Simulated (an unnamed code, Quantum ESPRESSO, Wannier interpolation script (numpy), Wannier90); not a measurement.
**honeycomb InSb sheet capped with Cl on both sides: intrinsic spin Hall effect**

How well does honeycomb InSb sheet capped with Cl on both sides turn a charge current into a spin current?

Method: PBE, plane waves, spinors with spin–orbit coupling; Wannier interpolation on the unnamed code's states.

### Step 1. Set-up

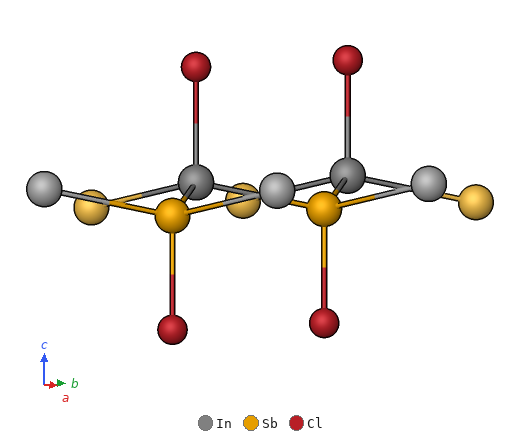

The cell as given, from the side, with the c axis up (indium grey, antimony orange, chlorine red). 1×2×1 cells are drawn. Some periodic images of atoms are drawn too.

The cell holds 4 atoms: 1 In, 1 Sb and 2 Cl. Its edges and angles: a = 4.993 Å, b = 4.993 Å, c = 18.450 Å, α = 90.0°, β = 90.0°, γ = 120.0°. own sheet built from covalent radii, 13 A of vacuum; start for a relaxation. Vacuum lies along c.

 

### Step 2. Coarse relaxation

The built sheet is only a guess, so atoms and in-plane cell are relaxed first, cheaply: no spin–orbit coupling and a coarse mesh. The height of the cell is held.

input.yaml

```yaml
crystal:
  lattice:
    - [4.99256, 0.0, 0.0]
    - [-2.49628, 4.323683, 0.0]
    - [0.0, 0.0, 18.45]
  atoms:
    - { symbol: In, position: [0.33333333, 0.66666667, 0.51585366] }
    - { symbol: Sb, position: [0.66666667, 0.33333333, 0.48333333] }
    - { symbol: Cl, position: [0.33333333, 0.66666667, 0.64810298] }
    - { symbol: Cl, position: [0.66666667, 0.33333333, 0.35271003] }
kpoints:
  mp_grid: { grid: [4, 4, 1] }
scf:
  occupations: { method: fermi_dirac, width: 0.05 }
  max_iter: 100
  lower_state_search: "off"
hamiltonian:
  xc: pbe
  pseudopotentials: { kind: paw, paw: { folder: soft_1 } }
relax:
  adjacent_minimum: "off"
  f_tol: 0.05
  max_steps: 40
  cell: { fix: [c, alpha, beta] }
```

The run is started by

```sh
$ dft run input.yaml --threads 4 --pin off --max-ram 10240MiB --backend cpu --events-out ev --progress --plain --runs-dir out
```

Numbers of over 12 decimals in the logs are rounded to 6 here.

Log:

```text
Engine: dft, aarch64-unknown-linux-gnu
Pseudopotentials: kind: paw
Pseudopotential: In, paw, valence charge 13, recommended cutoff 420 eV (normal), soft_1/In.paw
Pseudopotential: Sb, paw, valence charge 15, recommended cutoff 420 eV (normal), soft_1/Sb.paw
Pseudopotential: Cl, paw, valence charge 7, recommended cutoff 420 eV (normal), soft_1/Cl.paw
Functional definition: PBE
[...]
cell:  # Å, volume = 381.9164 Å³
    - [4.889007, 0.0, 0]
    - [-2.444503, 4.234004, 0]
    - [0, 0, 18.45]
  atoms:
    - { symbol: In, position: [0.333333, 0.666667, 0.519736] }
    - { symbol: Sb, position: [0.666667, 0.333333, 0.480281] }
    - { symbol: Cl, position: [0.333333, 0.666667, 0.648173] }
    - { symbol: Cl, position: [0.666667, 0.333333, 0.351810] }
[key lines of the parts left out:]
SCF converged after 6 iterations
Free energy (F): -14243.615060 eV
Fermi energy:    -2.937355 eV
P = ⅓ Tr σ = -0.0077 GPa (-0.077 kbar)
```

It took 6.9 s on 4 threads of Arm Neoverse V2, shared host; peak memory 0.59 GiB.

Relaxation path:

```
step  energy less that of the first step (eV)  largest force component (eV/Å)  pressure (GPa)  volume (Å³)
   1                                   0.0000                          0.6562           -0.40       398.27
   2                                  -0.0139                          0.3512           -0.21       393.14
   3                                  -0.0352                          0.1076            0.01       392.14
   4                                  -0.0388                          0.0353           -0.08       389.46
   5                                  -0.0407                          0.0268           -0.06       385.34
   6                                  -0.0414                          0.0075           -0.01       381.92
  7*                                  -0.0410                          0.0074           -0.01       381.92
```

Relaxation steps marked * repeat the geometry before them on a plane-wave basis chosen anew for their cell, so energy and pressure can jump there.

Forces are held to the 6 operations that the run works with; a distortion that breaks them can't arise in this run.

```
cell as run  before  after  change
      a (Å)   4.993  4.889  -2.1 %
      b (Å)   4.993  4.889  -2.1 %
```

The atoms that moved most (Å, along periodic axes as changes of fractional coordinates times the final cell, across vacuum about the mean position):

```
atom     dx     dy      dz  length
 In1  0.000  0.000   0.072   0.072
 Sb2  0.000  0.000  -0.056   0.056
 Cl4  0.000  0.000  -0.017   0.017
```

### Step 3. Relaxation

A finer mesh and a tighter force limit carry the relaxation on; a new start also renews the basis for the changed cell.

input.yaml, the sections that differ from step 2:

```yaml
crystal:
  lattice:
    - [4.8890066943, 0.0, 0.0]
    - [-2.4445033472, 4.2340039966, 0.0]
    - [0.0, 0.0, 18.45]
  atoms:
    - { symbol: In, position: [0.3333333333, 0.6666666667, 0.5197360295] }
    - { symbol: Sb, position: [0.6666666667, 0.3333333333, 0.4802809533] }
    - { symbol: Cl, position: [0.3333333333, 0.6666666667, 0.648173354] }
    - { symbol: Cl, position: [0.6666666667, 0.3333333333, 0.3518096632] }
kpoints:
  mp_grid: { grid: [6, 6, 1] }
relax:
  adjacent_minimum: "off"
  f_tol: 0.01
  max_steps: 60
  cell: { fix: [c, alpha, beta] }
# scf, hamiltonian: as in step 2
```

Log:

```text
[...]
Crystal: 4 atoms, lattice volume = 381.916 Å³
Basis set: ecut = 420 eV, 7459 PW (Γ), exchange–correlation on 72×72×250 points (8 copies of the dense FFT grid, shifted against one another)
Bands: 26, of which v1, the nominal top of the filled ones, is band 21 counted from 1 (20 counted from 0)
Symmetry: 6 space group operations
[...]
k-points: 7 of 36 (time reversal used)
[...]
--- Relaxed structure (4 steps of the walk, 4 accepted, 1 SCFs on fresh bases) ---
[...]
cell:  # Å, volume = 379.7693 Å³
    - [4.875245, 2.8786400423856268e-11, 0]
    - [-2.437622, 4.222086, 0]
    - [0, 0, 18.45]
  atoms:
    - { symbol: In, position: [0.333333, 0.666667, 0.519983] }
    - { symbol: Sb, position: [0.666667, 0.333333, 0.480034] }
    - { symbol: Cl, position: [0.333333, 0.666667, 0.648339] }
    - { symbol: Cl, position: [0.666667, 0.333333, 0.351643] }
[key lines of the parts left out:]
SCF converged after 6 iterations
Free energy (F): -14243.673137 eV
Fermi energy:    -2.907200 eV
P = ⅓ Tr σ = -0.0008 GPa (-0.008 kbar)
```

Elapsed: 6.5 s, on 4 threads; peak memory 0.63 GiB.

The steps of the relaxation:

```
step  energy less that of the first step (eV)  largest force component (eV/Å)  pressure (GPa)  volume (Å³)
   1                                   0.0000                          0.0174           -0.03       381.92
   2                                  -0.0001                          0.0194           -0.03       380.68
   3                                  -0.0003                          0.0108            0.00       379.92
   4                                  -0.0003                          0.0011            0.00       379.77
  5*                                  -0.0003                          0.0012            0.00       379.77
```

Relaxation steps marked * repeat the geometry before them on a plane-wave basis chosen anew for their cell, so energy and pressure can jump there.

Forces are held to the 6 operations that the run works with; a distortion that breaks them can't arise in this run.

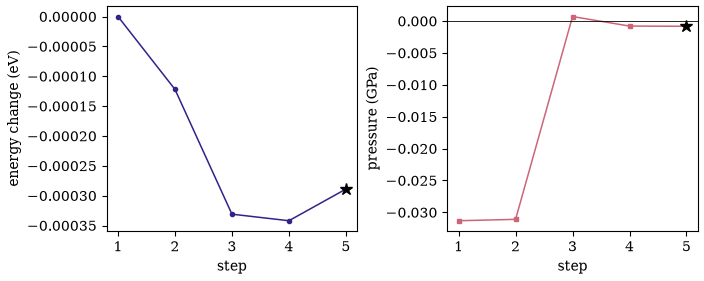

Energy and pressure along the relaxation. Stars mark steps on a basis chosen anew.

```
cell as run  before  after  change
      a (Å)   4.889  4.875  -0.3 %
      b (Å)   4.889  4.875  -0.3 %
```

### Step 4. Self-consistent run

Without spin–orbit coupling the spin Hall conductivity of a non-magnetic crystal vanishes, so the run uses two-component states. It also sets the energy scale for the windows of the Wannier step. A path through the zone is solved too, as a test for the model.

input.yaml

```yaml
crystal:
  lattice:
    - [4.8752447035, 0.0, 0.0]
    - [-2.4376223518, 4.2220857629, 0.0]
    - [0.0, 0.0, 18.45]
  atoms:
    - { symbol: In, position: [0.3333333333, 0.6666666667, 0.5199833054] }
    - { symbol: Sb, position: [0.6666666667, 0.3333333333, 0.4800340773] }
    - { symbol: Cl, position: [0.3333333333, 0.6666666667, 0.6483394899] }
    - { symbol: Cl, position: [0.6666666667, 0.3333333333, 0.3516431274] }
kpoints:
  mp_grid: { grid: [5, 5, 1] }
  band_path:
    path:
      - [0.0, 0.0, 0.0]
      - [0.5, 0.0, 0.0]
      - [0.3333333333, 0.3333333333, 0.0]
      - [0.0, 0.0, 0.0]
    npoints: 15
scf:
  occupations: { method: fermi_dirac, width: 0.05 }
  n_extra_bands: 12
  max_iter: 120
  lower_state_search: "off"
hamiltonian:
  xc: pbe
  pseudopotentials: { kind: paw_fr, paw: { folder: soft_1 } }
magnetization:
  noncollinear: true
  spin_orbit: true
output:
  write_bands: true
  eigenvalues: true
checkpoint:
  write: ck
```

Log:

```text
[...]
non-collinear run that drives no moment, with spin-orbit: no starting moment large enough to seed its density (crystal.atoms[].spin), no starting occupations that ask for one, no magnetisation constraint and no magnetic field, so the semilocal B_xc is pinned to zero
Crystal: 4 atoms, lattice volume = 379.769 Å³
Basis set: ecut = 420 eV, 7387 PW (Γ)
Bands: 54, of which v1, the nominal top of the filled ones, is band 42 counted from 1 (41 counted from 0)
Symmetry: 6 space group operations + 6 with time reversal
[...]
k-points: 5 of 25 (time reversal used)
Projection manifold: j_resolved (fully-relativistic pseudo-atomic orbitals)
[...]
SCF iter   1: F=—  HF=-14248.772860 eV  |F-HF|=—  |Δ(HF+E_count)|=         —  Δρ=1.75e-2  dr2=2.72e0  dr2_m=0.00e0 (ungated)  ethr=3.10e-3  |M|=0.00e0 ∫|m|=0.00e0 μB  |m|>n=0.0e0 m-floor=0.0e0 τ_xc=0.0e0  β_m=1.00  ⟨swp⟩=11.0  Hψ=1650  notcnv=0  defer=3
[...]
spin=Noncollinear: LDOS preconditioning applied to the charge; magnetization (m_x, m_y, m_z) channels mix plain (no charge-response kernel on spin).
SCF iter   2: F=—  HF=-14248.664539 eV  |F-HF|=—  |Δ(HF+E_count)|=   1.08e-1  Δρ=1.80e-2  dr2=3.00e0  dr2_m=0.00e0 (ungated)  ethr=3.10e-3  |M|=0.00e0 ∫|m|=0.00e0 μB  |m|>n=0.0e0 m-floor=0.0e0 τ_xc=0.0e0  β_m=0.77  ⟨swp⟩=4.2  Hψ=598  notcnv=0  defer=32
[...]
SCF iter   9: F=-14248.009438 eV  HF=-14248.009438 eV  |F-HF|=2.48e-8  |Δ(HF+E_count)|=   1.51e-7  Δρ=1.80e-6  dr2=1.34e-8  dr2_m=0.00e0 (ungated)  ethr=2.38e-10  |M|=0.00e0 ∫|m|=0.00e0 μB  |m|>n=0.0e0 m-floor=0.0e0 τ_xc=0.0e0  ⟨swp⟩=15.0  Hψ=1370  notcnv=0
SCF 1 converged in 9 iterations: F = -14248.009438 eV  dr2 = 1.34e-8
[...]
NSCF: frozen V_eff on 46 k-points
SCF converged after 9 iterations
Magnetization: |M| = 0.0000 μB,  M = (+0.0000, +0.0000, +0.0000) μB
Absolute magnetization: 0.0000 μB (∫|m|)
  site 0: m = (+0.0000, +0.0000, +0.0000) μB, |m| = 0.0000 μB  (R = 0.98 Å)
  site 1: m = (+0.0000, +0.0000, +0.0000) μB, |m| = 0.0000 μB  (R = 0.98 Å)
  site 2: m = (+0.0000, +0.0000, +0.0000) μB, |m| = 0.0000 μB  (R = 0.98 Å)
  site 3: m = (+0.0000, +0.0000, +0.0000) μB, |m| = 0.0000 μB  (R = 0.98 Å)
Free energy (F): -14248.009438 eV
[...]
Internal energy: -14248.003867 eV  (E = F + TS)
E sigma→0 (E₀):  -14248.006653 eV
Entropy (-TS):   -0.005571 eV (-1.393 meV/atom)
Fermi energy:    -2.825424 eV
[...]
--- Band table (eV; the first three rows and the last of 5) ---
  k-point 0: bands = [... 38 lower, -3.2286, -3.2286, -2.8295, -2.8295, -2.8215, -2.8215, -1.0606, -1.0606, ... 8 higher]
  k-point 1: bands = [... 38 lower, -4.1918, -4.1852, -3.2966, -3.2943, -1.3887, -1.3416, -0.8503, -0.8464, ... 8 higher]
  k-point 2: bands = [... 38 lower, -4.5163, -4.5104, -3.5828, -3.5822, -1.2692, -1.2545, -0.4549, -0.4467, ... 8 higher]
  k-point 4: bands = [... 38 lower, -4.5616, -4.4921, -3.9831, -3.9305, -0.4603, -0.3297, -0.0255, 0.1330, ... 8 higher]
```

Run time: 34 s. Hardware: 4 threads; peak memory 1.7 GiB.

Reading the cycles: dr2 is the Hartree energy of the density residual (eV), the measure of convergence; HF is the Harris–Foulkes estimate of the energy, which meets the free energy F at convergence.

This step gave:

```yaml
fermi_energy: -2.825 eV
```

The run, held to time reversal, converged; its Fermi energy lies at -2.83 eV on this program's zero.

### Step 5. Topological invariants

The run restarts from the converged density, follows the filled states over planes of the zone, and reads parities where the symmetry of the state allows it.

Changes to input.yaml since step 4:

```diff
@@ -12,9 +12,2 @@
   mp_grid: { grid: [5, 5, 1] }
-  band_path:
-    path:
-      - [0.0, 0.0, 0.0]
-      - [0.5, 0.0, 0.0]
-      - [0.3333333333, 0.3333333333, 0.0]
-      - [0.0, 0.0, 0.0]
-    npoints: 15
 scf:
@@ -30,6 +23,5 @@
   spin_orbit: true
+checkpoint:
+  read: ck
 output:
-  write_bands: true
-  eigenvalues: true
-checkpoint:
-  write: ck
+  topological_invariants: true
```

Log:

```text
[...]
Crystal: 4 atoms, lattice volume = 379.769 Å³
Basis set: ecut = 420 eV, 7387 PW (Γ)
Bands: 54, of which v1, the nominal top of the filled ones, is band 42 counted from 1 (41 counted from 0)
Symmetry: 6 space group operations + 6 with time reversal
[...]
k-points: 5 of 25 (time reversal used)
[...]
--- Topological invariants of the lowest 42 bands, as many as the electrons (of this functional, at the state reached) ---
  two sampled axes: the sheet's index is ν = 0
  bands 42 and 43 are separated throughout the plane, as estimated from the states at the SCF's k-points
  smallest direct gap kept (no minimum is searched for): 0.0081 eV, known to 2.3e-4 eV, at k = (0.0000, 0.0000, 0.0000) in reciprocal vectors
  plane       ν
  k3 = 0      0
[key lines of the parts left out:]
Converged-ψ floor refinement (derivative, response, wavefunction or occupation consumer): ⟨swp⟩=7.8  Hψ=2025  notcnv=0
SCF converged after 3 iterations
Magnetization: |M| = 0.0000 μB,  M = (+0.0000, +0.0000, +0.0000) μB
Free energy (F): -14248.009438 eV
Fermi energy:    -2.825395 eV
```

It took 27 s on 4 threads; peak memory 1.8 GiB; 97 s of CPU time.

Planes of the zone:

```
normal   place  result
    b3  centre   ν = 0
```

The Z₂ index is 0: no edge states are protected by time reversal.

[end of part 1 of 2]

[Logs and program files are shortened in this print: banners, set-up blocks, solver, clock and traceback lines can be left out without a mark of their own.]

[Logs are printed without paths, hosts, clocks, repeated set-up lines and the standing remarks that a program may print on its own settings, such as how far it seeks lower states.]

[Hosts, paths, dates, database ids (printed as entryN), source tags and the programs' standing remarks are cut or masked in the printed files.]

[Where a cell is said to come from a database of computed structures, the database is the Materials Project.]

[Lattice constants of own cells that a recipe calls measured were typed without a cited source.]

[This study's Quantum ESPRESSO runs used version 7.5.]
